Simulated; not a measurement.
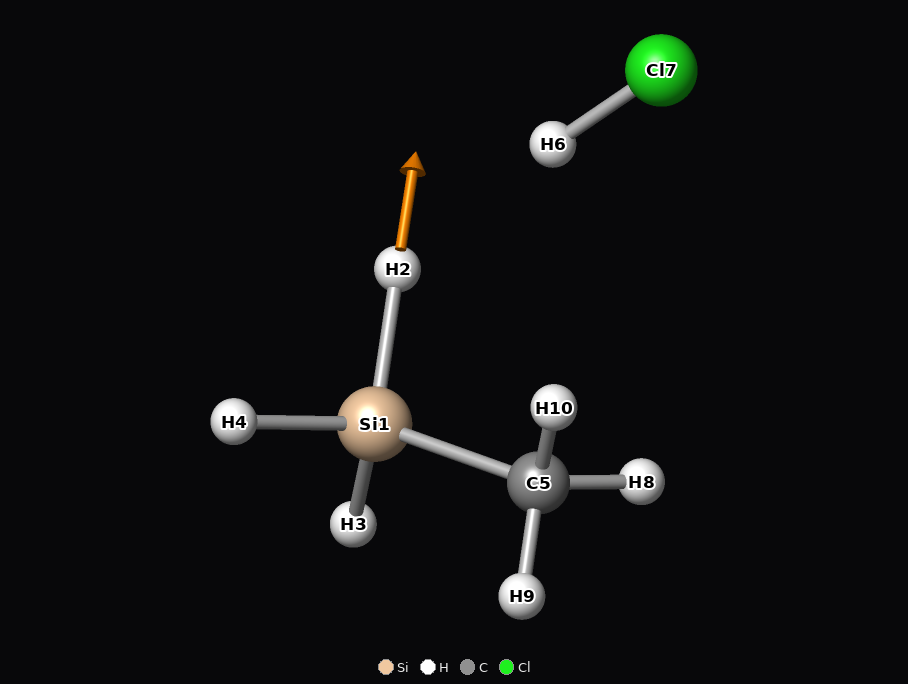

The arrows show one normal mode. Harmonic vibrations computed with RKS PBE0-D4/def2-TZVP at a stationary point of the same level.

Describe the motion.

Mostly Si–H stretching.

At what wavenumber does it lie?

2167 cm⁻¹; it is mode 18 of 24 counted from the lowest.

Timing: the PBE0-D4/def2-TZVP vibrational analysis behind this (10 atoms in its input) took 57 s of wall time on 4 threads of Arm Neoverse V1. The host was shared, so the time is rough. The program was a development build.
